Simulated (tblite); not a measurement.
**Geometry relaxation, with input and output: C3H10B2NO (part 1 of 2)**

- system: C3H10B2NO, multiplicity 2, SMILES BCCN[B]OC
- method: GFN2-xTB geometry optimisation, gas phase (tblite 0.8.0)

It belongs to a series of runs on one base structure; here: H removed from B.

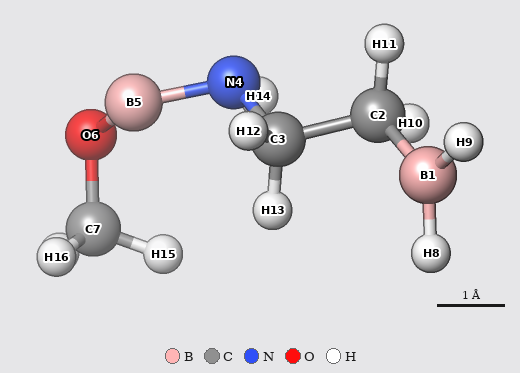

The structure as given in the input (ball-and-stick view, seen at a tilt; atoms are numbered from 1 in the order of the input).

Results in brief

| quantity | value |
| --- | --- |
| outcome | converged |
| total energy | −569.5216 eV |
| hardware | 1 CPU thread, shared host |
| wall time | 1 s |
| peak memory | 0.17 GiB |

Input
```
{"job": {"kind": "relax", "xc": "GFN2-xTB", "basis": "xTB"}, "charge": 0, "multiplicity": 2}
B     -2.962800     0.880800    -0.290300
C     -2.027500    -0.240500     0.303900
C     -0.580900     0.263700     0.483900
N      0.248700    -0.780000     1.047700
B      1.659900    -0.251500     1.308600
O      2.816300    -0.852700     0.619800
C      3.042700    -0.156400    -0.586500
H     -2.736600     1.348600    -1.349100
H     -3.905000     1.255700     0.323200
H     -2.038400    -1.119300    -0.368500
H     -2.427000    -0.562700     1.298500
H     -0.609700     1.149700     1.160400
H     -0.196500     0.581200    -0.503500
H      0.334100    -1.562300     0.353900
H      2.178900    -0.262000    -1.281200
H      3.267600     0.918400    -0.392600
H      3.929100    -0.598800    -1.079400
```

The first line tells a small driver script what to run in tblite; the rest is the geometry in Å.

Launched with:
```bash
OMP_NUM_THREADS=1 python <driver script> task.json out
```

Log
```
step      E/eV     max force
  0    -568.10165    3.340
  1    -568.38378    1.974
  2    -568.51697    1.241
  3    -568.54958    0.743
  4    -568.60232    0.616
  5    -568.62561    0.673
  6    -568.67417    0.592
  7    -568.70102    0.622
  8    -568.73894    0.576
  9    -568.78280    0.687
 10    -568.83193    0.779
 11    -568.87686    0.533
 12    -568.90320    0.496
 13    -568.92065    0.382
 14    -568.93677    0.354
 15    -568.95427    0.259
 16    -568.96113    0.238
 17    -568.97295    0.219
 18    -568.98050    0.212
 19    -568.98733    0.189
 20    -568.99210    0.171
 21    -568.99800    0.182
 22    -569.00501    0.220
 23    -569.01235    0.221
 24    -569.01864    0.193
 25    -569.02351    0.175
 26    -569.02751    0.162
 27    -569.03108    0.132
 28    -569.03399    0.118
 29    -569.03635    0.117
 30    -569.03870    0.111
 31    -569.04173    0.135
 32    -569.04613    0.186
 33    -569.05211    0.203
 34    -569.05983    0.257
 35    -569.06883    0.337
 36    -569.07660    0.391
 37    -569.08377    0.287
 38    -569.09000    0.231
 39    -569.09851    0.150
 40    -569.10509    0.179
 41    -569.11229    0.192
 42    -569.11866    0.271
 43    -569.12816    0.366
 44    -569.14292    0.364
 45    -569.15981    0.352
 46    -569.17886    0.395
 47    -569.19728    0.389
 48    -569.22016    0.383
 49    -569.23880    0.431
 50    -569.25990    0.658
 51    -569.28182    0.426
 52    -569.29603    0.303
 53    -569.31070    0.324
 54    -569.32180    0.281
 55    -569.33664    0.351
 56    -569.35067    0.275
 57    -569.36242    0.283
 58    -569.37402    0.246
 59    -569.38107    0.218
 60    -569.39012    0.210
 61    -569.39691    0.197
 62    -569.40368    0.236
 63    -569.40949    0.190
 64    -569.41499    0.214
 65    -569.41823    0.170
 66    -569.42144    0.143
 67    -569.42349    0.112
 68    -569.42557    0.104
 69    -569.42798    0.104
 70    -569.43071    0.147
 71    -569.43352    0.155
 72    -569.43635    0.122
 73    -569.43894    0.118
 74    -569.44161    0.133
 75    -569.44474    0.168
 76    -569.44821    0.164
 77    -569.45154    0.155
 78    -569.45421    0.137
 79    -569.45633    0.120
 80    -569.45878    0.139
 81    -569.46193    0.141
 82    -569.46476    0.148
 83    -569.46685    0.113
 84    -569.46876    0.127
 85    -569.47143    0.145
 86    -569.47528    0.185
 87    -569.47972    0.148
 88    -569.48364    0.146
 89    -569.48636    0.097
 90    -569.48778    0.121
 91    -569.48912    0.075
 92    -569.49046    0.064
 93    -569.49110    0.062
 94    -569.49182    0.050
 95    -569.49255    0.054
 96    -569.49319    0.065
 97    -569.49361    0.053
 98    -569.49391    0.044
 99    -569.49425    0.049
100    -569.49453    0.038
101    -569.49472    0.029
102    -569.49481    0.023
103    -569.49489    0.019
104    -569.49498    0.022
105    -569.49505    0.017
106    -569.49510    0.017
107    -569.49515    0.018
108    -569.49521    0.017
109    -569.49528    0.017
110    -569.49534    0.015
111    -569.49539    0.014
112    -569.49544    0.015
113    -569.49549    0.020
114    -569.49558    0.023
115    -569.49572    0.028
116    -569.49593    0.041
117    -569.49621    0.059
118    -569.49661    0.075
119    -569.49723    0.083
120    -569.49819    0.095
121    -569.49952    0.100
122    -569.50105    0.095
123    -569.50215    0.068
124    -569.48158    0.701
125    -569.50321    0.049
126    -569.50374    0.037
127    -569.50416    0.213
128    -569.50532    0.040
129    -569.50581    0.047
130    -569.50551    0.231
131    -569.50684    0.054
132    -569.50734    0.054
133    -569.50689    0.291
134    -569.50909    0.027
135    -569.50972    0.031
136    -569.50208    0.471
137    -569.51034    0.031
138    -569.51078    0.030
139    -569.50074    0.545
140    -569.51139    0.029
141    -569.51187    0.028
142    -569.50225    0.522
143    -569.51250    0.023
144    -569.51297    0.023
145    -569.50337    0.503
146    -569.51353    0.024
147    -569.51393    0.020
148    -569.50679    0.440
149    -569.51441    0.020
150    -569.51472    0.025
151    -569.51357    0.226
152    -569.51522    0.032
153    -569.51544    0.041
154    -569.51568    0.102
155    -569.51589    0.056
156    -569.51611    0.032
157    -569.51657    0.024
158    -569.51684    0.043
159    -569.51701    0.020
160    -569.51725    0.026
161    -569.51746    0.031
162    -569.51770    0.035
163    -569.51777    0.090
164    -569.51789    0.050
165    -569.51820    0.042
166    -569.51839    0.032
167    -569.51887    0.029
168    -569.51895    0.023
169    -569.51910    0.025
170    -569.51919    0.021
171    -569.51924    0.014
172    -569.51928    0.013
173    -569.51933    0.018
174    -569.51939    0.025
175    -569.51945    0.025
176    -569.51951    0.016
177    -569.51958    0.026
178    -569.51963    0.021
179    -569.51971    0.021
180    -569.51975    0.020
181    -569.51982    0.018
182    -569.51988    0.027
183    -569.51997    0.034
184    -569.52007    0.042
185    -569.52018    0.024
186    -569.52027    0.065
187    -569.52043    0.044
188    -569.52062    0.026
189    -569.52074    0.028
190    -569.52091    0.030
191    -569.52106    0.027
192    -569.52120    0.023
193    -569.52130    0.020
194    -569.52140    0.018
195    -569.52149    0.015
196    -569.52152    0.021
197    -569.52156    0.010
```

Trajectory as extended XYZ (Å, eV, eV/Å), 13 of the 198 frames kept, from step=0 to step=197
```
17
Properties=species:S:1:pos:R:3:forces:R:3 step=0 energy=-568.10165
B    -2.9628    0.8808   -0.2903   -0.2740   0.1670  -0.0910
C    -2.0275   -0.2405    0.3039   -0.7210  -0.0660   0.5410
C    -0.5809    0.2637    0.4839   -0.8870   0.1750   0.0310
N     0.2487   -0.7800    1.0477    3.1950   0.4690  -0.8520
B     1.6599   -0.2515    1.3086   -0.4500  -1.9170  -0.7130
O     2.8163   -0.8527    0.6198   -1.7220   1.2380   0.6260
C     3.0427   -0.1564   -0.5865    0.3870  -0.1360  -0.2450
H    -2.7366    1.3486   -1.3491   -0.0080  -0.0750   0.2180
H    -3.9050    1.2557    0.3232    0.2870  -0.0970  -0.2460
H    -2.0384   -1.1193   -0.3685    0.1550   0.2930   0.3320
H    -2.4270   -0.5627    1.2985    0.5550  -0.0080  -0.7150
H    -0.6097    1.1497    1.1604    0.2280  -0.5890  -0.3550
H    -0.1965    0.5812   -0.5035   -0.1470   0.1470   0.1930
H     0.3341   -1.5623    0.3539   -0.3640   0.6130   0.8590
H     2.1789   -0.2620   -1.2812    0.3840   0.2280   0.3300
H     3.2676    0.9184   -0.3926   -0.2750  -0.5180  -0.1960
H     3.9291   -0.5988   -1.0794   -0.3440   0.0760   0.2830
17
Properties=species:S:1:pos:R:3:forces:R:3 step=16 energy=-568.96113
B    -3.0064    0.8518   -0.2549   -0.0240  -0.0140  -0.0210
C    -2.0472   -0.2392    0.3515    0.1930   0.0600   0.0300
C    -0.6166    0.3314    0.4222    0.1880  -0.0120  -0.0350
N     0.3961   -0.6671    0.6866   -0.0180  -0.0050   0.0080
B     1.6583   -0.6083    1.3979    0.0060   0.0960  -0.1940
O     2.8468   -0.5204    0.8098   -0.0140   0.1280   0.0050
C     3.0759   -0.1594   -0.5638   -0.0780  -0.0670   0.1610
H    -2.7079    1.3036   -1.2927   -0.0710   0.0440  -0.0300
H    -3.9587    1.2407    0.2942   -0.0570  -0.0420   0.0480
H    -2.0053   -1.1005   -0.3258   -0.0310   0.0220   0.0250
H    -2.3235   -0.6177    1.3342   -0.0450  -0.0080   0.0350
H    -0.5543    1.1099    1.1909    0.0060  -0.1310   0.0270
H    -0.4060    0.8293   -0.5417    0.0680  -0.0720   0.0220
H     0.2248   -1.5543    0.2337   -0.0620   0.0680  -0.1280
H     2.1759   -0.3581   -1.1529    0.0910   0.1200  -0.0050
H     3.3261    0.9085   -0.5808   -0.0780  -0.2020  -0.0990
H     3.9150   -0.7381   -0.9594   -0.0740   0.0170   0.1510
17
Properties=species:S:1:pos:R:3:forces:R:3 step=33 energy=-569.05211
B    -3.0680    0.8456   -0.2224    0.0500   0.0530   0.0620
C    -2.0410   -0.1806    0.3663    0.0870  -0.1600   0.0120
C    -0.5904    0.3188    0.4003    0.0500   0.0230   0.0160
N     0.3858   -0.7230    0.6149    0.0490  -0.0070  -0.0320
B     1.5748   -0.4847    1.3776    0.1470   0.0240   0.0530
O     2.8046   -0.3627    0.8798   -0.0580   0.0070  -0.1900
C     3.0858   -0.2039   -0.5162    0.0390   0.0010   0.0310
H    -2.8226    1.3604   -1.2404    0.0040   0.0700  -0.0820
H    -4.0573    1.1011    0.3345   -0.1380  -0.0130   0.0290
H    -2.0331   -1.0436   -0.3034   -0.0750  -0.1370  -0.1300
H    -2.2942   -0.5679    1.3502   -0.0430   0.0020   0.1220
H    -0.4602    1.0338    1.2145   -0.0510   0.0850   0.0300
H    -0.3652    0.8460   -0.5388   -0.0570   0.0180  -0.0660
H     0.3639   -1.4800   -0.0619   -0.0740   0.1770  -0.0310
H     2.2011   -0.4114   -1.1295    0.1500  -0.0440   0.1010
H     3.3989    0.8287   -0.6903   -0.0200  -0.0100   0.0680
H     3.9100   -0.8646   -0.7862   -0.0610  -0.0880   0.0050
17
Properties=species:S:1:pos:R:3:forces:R:3 step=49 energy=-569.23880
B    -3.2300    0.7358   -0.0653   -0.1720  -0.0180   0.1520
C    -2.0962   -0.2402    0.4028    0.0720  -0.0410  -0.0730
C    -0.7448    0.4816    0.3019    0.0200   0.0960   0.0450
N     0.4561   -0.3089    0.3062   -0.1190  -0.2400  -0.1170
B     1.5126   -0.1880    1.2154    0.4170   0.0220  -0.1050
O     2.8086   -0.3711    0.9037    0.0470  -0.2010   0.2880
C     3.3332   -0.4754   -0.4072   -0.1640   0.0290  -0.1660
H    -2.9523    1.5733   -0.8396   -0.1930  -0.0820   0.0280
H    -4.3070    0.6521    0.3756   -0.0800   0.0060  -0.0680
H    -2.1038   -1.1121   -0.2568    0.1120   0.0110  -0.2180
H    -2.2334   -0.6688    1.3969    0.0210   0.1340   0.0660
H    -0.6643    1.1709    1.1395   -0.0360   0.1530   0.1340
H    -0.7453    1.0786   -0.6149   -0.0160   0.0750  -0.1120
H     0.5539   -0.8676   -0.5401   -0.0400   0.0260   0.0990
H     2.5317   -0.6416   -1.1267   -0.0040  -0.1860  -0.1350
H     3.8001    0.4692   -0.6684    0.2470   0.2120   0.0160
H     4.0739   -1.2758   -0.4742   -0.1120   0.0030   0.1660
17
Properties=species:S:1:pos:R:3:forces:R:3 step=66 energy=-569.42144
B    -3.4404    0.5636    0.1231   -0.0220  -0.0330  -0.0490
C    -2.0589   -0.1430    0.3706    0.0520  -0.0130  -0.0260
C    -0.8146    0.7462    0.2197   -0.0420   0.0750   0.0180
N     0.4366    0.0265    0.0622    0.0210   0.1170   0.0790
B     1.5007    0.0259    0.9737    0.1040   0.0130   0.0050
O     2.7730   -0.3547    0.8308   -0.0620   0.0100   0.0590
C     3.5245   -0.7322   -0.3179   -0.0800  -0.0700  -0.0050
H    -3.5037    1.6023   -0.4128    0.0350  -0.0030   0.0340
H    -4.4313    0.0147    0.4141    0.0190  -0.0230   0.0380
H    -1.9860   -0.9562   -0.3617   -0.0110  -0.0060  -0.0480
H    -2.0297   -0.6444    1.3406    0.0430  -0.0170   0.0050
H    -0.7186    1.3794    1.1046   -0.0080   0.0050   0.0090
H    -0.9574    1.4055   -0.6452    0.0260  -0.0050  -0.0400
H     0.4939   -0.4295   -0.8419    0.0300  -0.0800  -0.0650
H     2.8829   -0.9475   -1.1749   -0.0190   0.0090  -0.0040
H     4.2145    0.0750   -0.5726   -0.0470   0.0530  -0.0050
H     4.1074   -1.6197   -0.0635   -0.0380  -0.0330  -0.0060
17
Properties=species:S:1:pos:R:3:forces:R:3 step=82 energy=-569.46476
B    -3.4142    0.4946    0.1475   -0.0110  -0.0370   0.0750
C    -1.9781   -0.1291    0.3010    0.0640  -0.0270  -0.0340
C    -0.7798    0.8264    0.1841   -0.0060   0.0130  -0.0240
N     0.4932    0.1343    0.1042   -0.0110  -0.0140  -0.0160
B     1.5233    0.1011    1.0531   -0.0380   0.0230   0.0530
O     2.7572   -0.3999    0.9110   -0.0190   0.0240  -0.0390
C     3.4052   -0.7681   -0.3011   -0.0330  -0.0440   0.0420
H    -3.5654    1.5514   -0.3345    0.0400  -0.0400   0.0210
H    -4.3578   -0.1254    0.4735    0.1400   0.0390  -0.0270
H    -1.8913   -0.8721   -0.5030   -0.0090   0.0090  -0.0670
H    -1.8527   -0.7137    1.2152   -0.0900   0.0160   0.0550
H    -0.7461    1.4827    1.0572   -0.0110  -0.0150  -0.0280
H    -0.9005    1.4529   -0.7103   -0.0110  -0.0090   0.0280
H     0.5474   -0.4420   -0.7336    0.0110   0.0580   0.0010
H     2.6824   -0.9424   -1.1015    0.0540  -0.0090  -0.0180
H     4.0841    0.0373   -0.5911   -0.0160  -0.0010  -0.0380
H     3.9861   -1.6760   -0.1229   -0.0520   0.0150   0.0160
```

Hardware: one thread of Arm Neoverse V2. The machine was shared with other jobs.
